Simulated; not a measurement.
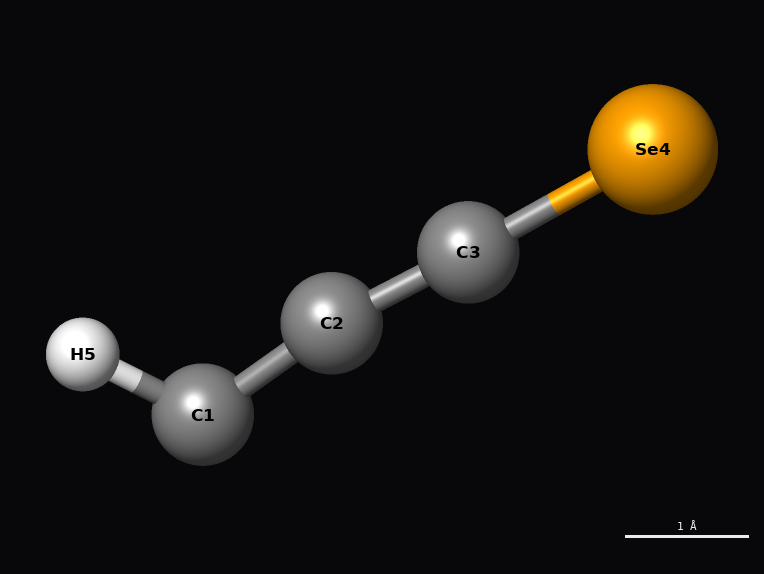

Numbered structure. Charge −1, singlet. The computed structure is the end point of a PBE-D4/def2-SVPD optimisation. No frequency run is at hand to confirm it as a minimum.

Give these bond angles: C2–C1–H5, C1–C2–C3, C2–C3–Se4.

| angle | degrees |
| --- | --- |
| C2–C1–H5 | 111.9 |
| C1–C2–C3 | 171.7 |
| C2–C3–Se4 | 178.2 |

Time and hardware: a run of the calculation behind this (5 atoms in its input) needed 28 s on 2 threads of Intel Xeon Platinum 8259CL. The host was shared, and the program was a development build.
